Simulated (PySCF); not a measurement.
# AuF: single-point calculation

The run: single-point calculation of AuF. Method and program: B3LYP/def2-TZVPP, RKS, core potentials def2-svp (PySCF 2.14.0).

A bond length was changed on purpose from its optimised value.

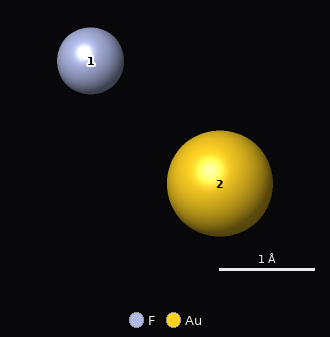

*The input geometry (ball-and-stick view, seen at an oblique angle; atoms are numbered from 1 in the order of the input). Sticks are drawn by distance; a stretched bond gets none, so the picture shows separate pieces.*

## Input (calc.py)
```python
from pyscf import gto, dft

mol = gto.M(
    atom=[
    ('F', (1.664688, -0.624146, 0.828594)),
    ('Au', (-0.810300, 0.267000, -0.411300)),
],
    max_memory=1860,
    basis='def2-tzvpp',
    charge=0,
    ecp={'Au': 'def2-svp'},
    verbose=3,
)

mf = dft.RKS(mol)
mf.xc = 'b3lyp'
mf.conv_tol = 1e-10
mf.grids.level = 5
mf.kernel()
if not mf.converged:
    mf = mf.newton().run(mf.mo_coeff, mf.mo_occ)

energy = mf.e_tot
print('E = %.10f Eh' % energy)
```

Run on 1 thread of Arm Neoverse V2, 24 GiB of memory available, shared host.

Command:
```bash
OMP_NUM_THREADS=1 python calc.py
```

## Log
```
converged SCF energy = -235.557991980535
E = -235.5579919805 Eh
```

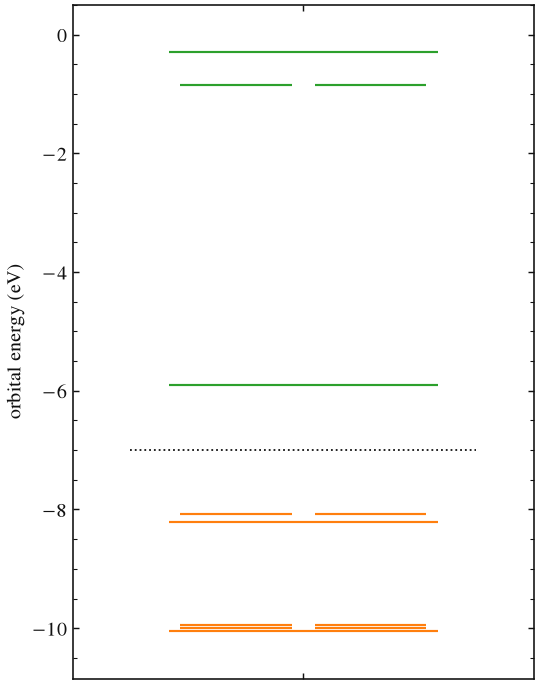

*Orbital energies near the frontier; the dotted line parts filled from empty levels, and levels within 0.02 eV of each other stand side by side.*

Highest filled −8.08 eV, lowest empty −5.90 eV, 2.18 eV apart.

## Key numbers

| quantity | value |
| --- | --- |
| outcome | converged |
| total energy | −235.557992 hartree |
| basis functions | 87 |
| HOMO | −8.08 eV |
| LUMO | −5.90 eV |
| dipole moment | 6.73 D |
| wall time | 7.2 s |
| peak memory | 0.41 GiB |
